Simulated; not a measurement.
# Band gap in an electric field: 1T-CdI₂ three layers, AA

Runs of 1T-CdI₂ three layers, AA, by PBE; each point is a run of its own. Spin–orbit coupling is left out.

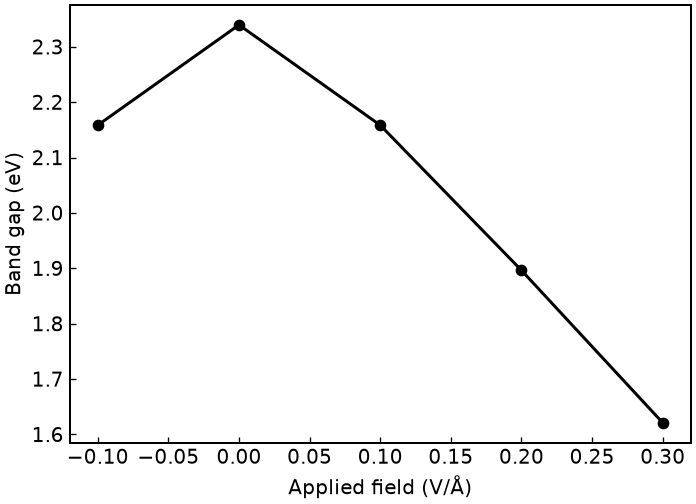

Without a field the gap is 2.34 eV; at 0.3 V/Å it is 1.62 eV.

Unless a measurement is named, the values are calculated.

Measured cost of this study's runs, whether or not they are used above (PBE-D3(BJ), CdI2, 9 atoms, k-mesh 12×12×1, cutoff 420 eV), all on 4 threads of AMD EPYC 7R13 (Zen 3), shared host:

| run | runs | wall time |
| --- | --- | --- |
| SCF, bands and DOS | 1 | 59 s |
| SCF and bands | 4 | 64 to 81 s each |
